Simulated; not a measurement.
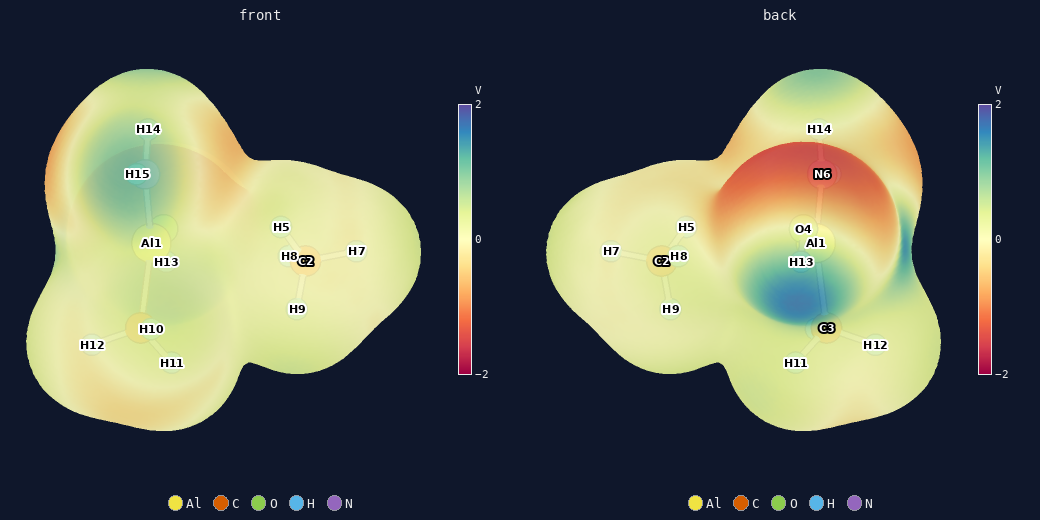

Figure 1: CH6AlNO···CH4. The electrostatic potential painted on the density surface at 0.001 e/bohr³, seen from the front and from behind; the colour scale runs from red (negative) to blue (positive).

The product side of a reaction path; geometry: PBE0-D4/def2-TZVP.

Method: RKS PBE0-D4/def2-TZVPP.

Input

```
crystal:
  periodic: [false, false, false]
  atoms:
    - {symbol: Al, position_ang: [-1.064987, 0.179143, -0.306163]}
    - {symbol: C, position_ang: [1.834348, 0.185307, 1.253082]}
    - {symbol: C, position_ang: [-0.104498, -0.314527, -1.925922]}
    - {symbol: O, position_ang: [-1.319834, 1.793346, 0.177104]}
    - {symbol: H, position_ang: [1.125165, -0.606806, 1.499468]}
    - {symbol: N, position_ang: [-1.815154, -1.032943, 0.737184]}
    - {symbol: H, position_ang: [2.584061, 0.247063, 2.041645]}
    - {symbol: H, position_ang: [1.311422, 1.140627, 1.186800]}
    - {symbol: H, position_ang: [2.323504, -0.037870, 0.305179]}
    - {symbol: H, position_ang: [0.275363, -1.338624, -1.872866]}
    - {symbol: H, position_ang: [0.746626, 0.346096, -2.112727]}
    - {symbol: H, position_ang: [-0.754491, -0.256174, -2.804764]}
    - {symbol: H, position_ang: [-0.999736, 2.543535, -0.318487]}
    - {symbol: H, position_ang: [-2.358705, -0.821726, 1.557812]}
    - {symbol: H, position_ang: [-1.783085, -2.026447, 0.582655]}
basis:
  gaussian: {orbitals: def2-TZVPP}
hamiltonian: {xc: pbe0, dispersion: d4}
output: {orbitals: {seedname: orbitals}}
```

Run with:

```sh
dft run in.yaml --threads 8 --pin off --events-out ev --progress --plain --max-ram 19148MiB
```

**Where is the surface potential most negative and most positive?**

The most negative region (about −1.4 V, or −32 kcal/mol for a unit charge) lies over O4, the most positive (about +1.6 V, or +37 kcal/mol for a unit charge) over H13. O4 is a likely acceptor of a hydrogen bond.

A run of the PBE0-D4/def2-TZVPP calculation behind this (15 atoms in its input) took 1.9 s on 8 threads of Arm Neoverse V2. The host was shared, so the time is rough. The program was a development build.
